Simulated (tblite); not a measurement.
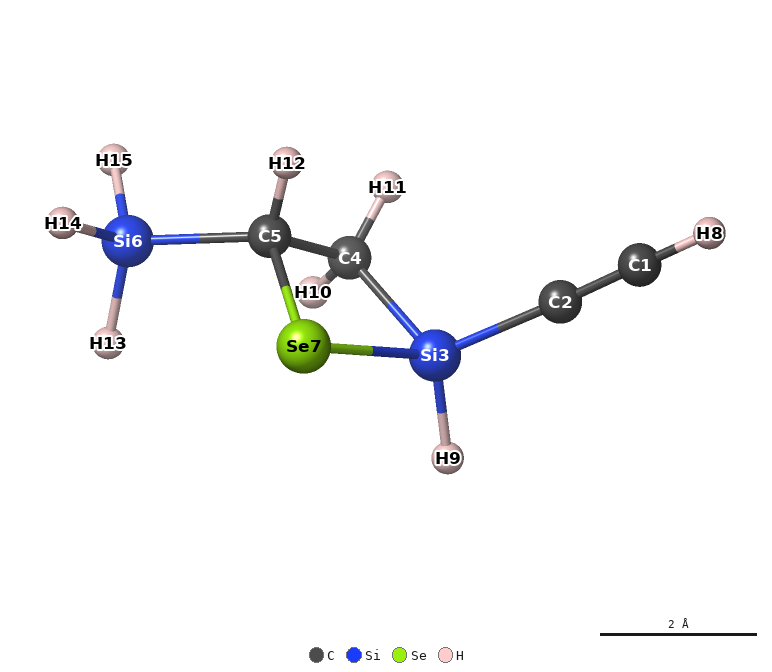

The geometry was computed by an optimisation with GFN2-xTB. A GFN2-xTB frequency run at this geometry shows a minimum.

List the bonds and their lengths.

```tsv
bond	length (Å)	order
C1–C2	1.203	triple
C1–H8	1.052	single
C2–Si3	1.849	single
Si3–C4	1.907	single
Si3–Se7	2.305	single
Si3–H9	1.462	single
C4–C5	1.536	single
C4–H10	1.090	single
C4–H11	1.089	single
C5–Si6	1.904	single
C5–Se7	2.023	single
C5–H12	1.092	single
Si6–H13	1.463	single
Si6–H14	1.460	single
Si6–H15	1.466	single
```

Cost: the GFN2-xTB harmonic vibrations run behind this (15 atoms in its input) took 1.1 s on one thread of Arm Neoverse N1, with a peak memory of 0.18 GiB. The host was shared with other jobs.
